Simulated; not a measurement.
# Atoms in BiH₃

BiH₃ in the tetragonal space group P4/nmm; a = 5.859 Å and c = 4.621 Å. Cell and atoms were relaxed with PBEsol.

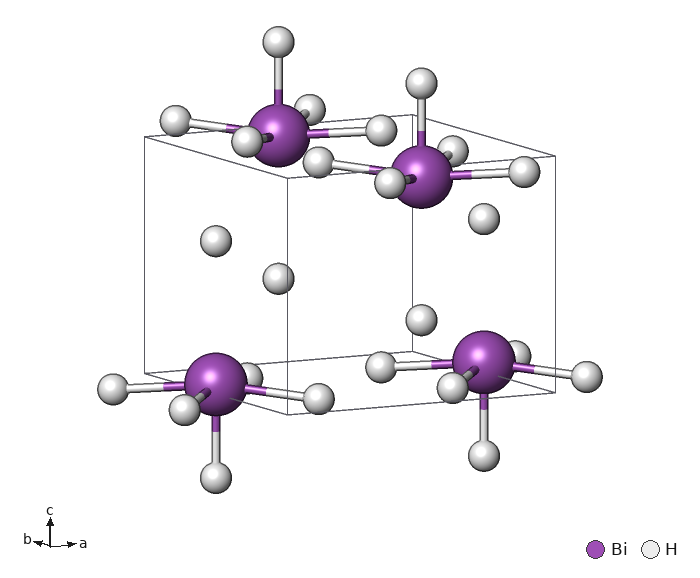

Thin lines mark the conventional cell. Atoms beyond the cell are drawn where they complete the neighbours of those inside.

Around each Bi lie five H, at the corners of a distorted square pyramid, one at 1.82 Å and four at 2.08 Å. The BiH₅ square pyramids share corners with one another. The bonds drawn link the atoms into layers; none run from one layer to the next.

The conventional cell holds 2 formula units in 158.6 Å³, which makes a density of 4.44 g/cm³. This arrangement was built for the calculation; it isn't taken from a measured crystal.

Cost of the run (cell relaxation, PBEsol, BiH3, 8 atoms, k-mesh 6×6×8, cutoff 420 eV): 6.6 s of wall time on 4 threads of Arm Neoverse V2, shared host.
